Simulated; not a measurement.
```sh
dft run in.yaml --threads 2 --pin off --events-out ev --progress --plain --max-ram 4352MiB
```

```yaml
crystal:
  periodic: [false, false, false]
  atoms:
    - {symbol: C, position_ang: [-0.126082, -0.260507, -0.479236]}
    - {symbol: Al, position_ang: [-0.392744, 1.153648, 0.538670]}
    - {symbol: Cl, position_ang: [1.840116, -2.077914, 1.120802]}
    - {symbol: H, position_ang: [-0.574205, -1.146718, -0.925297]}
    - {symbol: H, position_ang: [2.671935, -2.940480, 1.619549]}
    - {symbol: H, position_ang: [0.381442, 2.440195, 1.121722]}
basis:
  gaussian: {orbitals: "def2-TZVPPD.json"}
total_charge: -1
hamiltonian: {xc: {name: wB97M-V}}
```

Work out the structure from the coordinates.

The species is CH3AlCl(-). Judged by distances it falls into 2 fragments: CH2Al, HCl. This geometry has C1 symmetry. Coordination: 1 C bent; 1 Al bent.

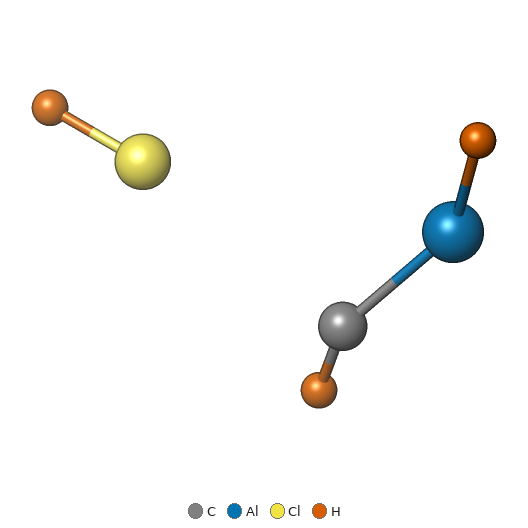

Cost: the wB97M-V/def2-TZVPPD run behind this (6 atoms in its input) took 12 s on 2 threads of Arm Neoverse V1. The host was shared with other jobs. The program was a development build.
